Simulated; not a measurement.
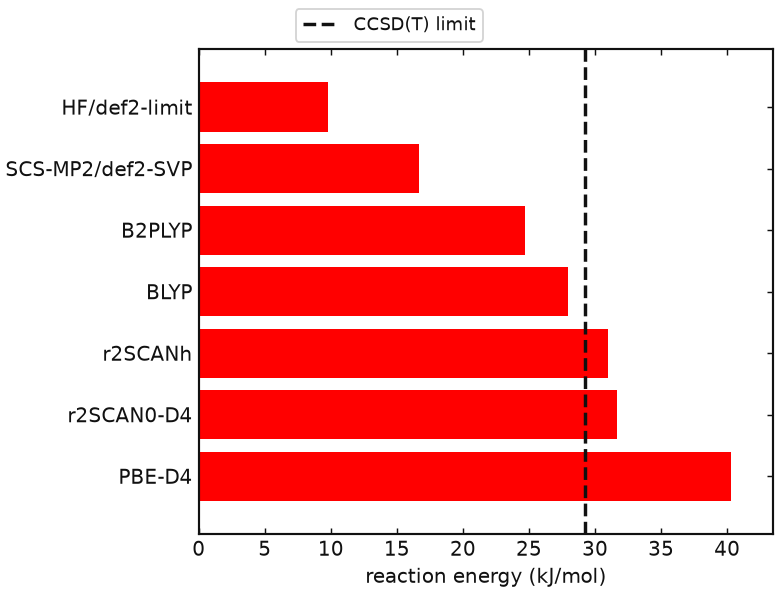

Electronic reaction energy of CH₅FGeSe (C[Se][GeH2][F]) + BH₃O (BO) → BGeH₄OF (B[O][GeH2][F]) + CH₄Se (C[SeH]) (SMILES in brackets) at several levels (functionals in def2-TZVPP unless a basis is named), isolated molecules at PBE0-D4 triple-zeta geometries, minima by their frequencies, no zero-point or thermal terms. The line is frozen-core CCSD(T) at the basis limit (MP2 extrapolated from triple and quadruple zeta, plus CCSD(T) less MP2 in a smaller set). B2PLYP holds a correlation term that converges slowly with the basis, so part of the distance to the limit is basis error. No dispersion term is added to B2PLYP, BLYP and r2SCANh. The distance of SCS-MP2/def2-SVP to the limit includes basis error. The limit lies 6.7 kJ/mol from CCSD(T)/def2-TZVPP, so the line itself is uncertain by a part of that.

> What range do the values span, the line included?

From 9.8 kJ/mol (HF/def2-limit) to 40.3 kJ/mol (PBE-D4).

> Which level comes closest to the line (CCSD(T) limit), and which misses most?

Closest BLYP (28.0 kJ/mol), against 29.2 kJ/mol; farthest HF/def2-limit (9.8 kJ/mol).

Note: no scalar relativity up to krypton; outer-core shells are correlated without core-valence functions, which makes the correlated values less sure; one conformer of each flexible molecule.
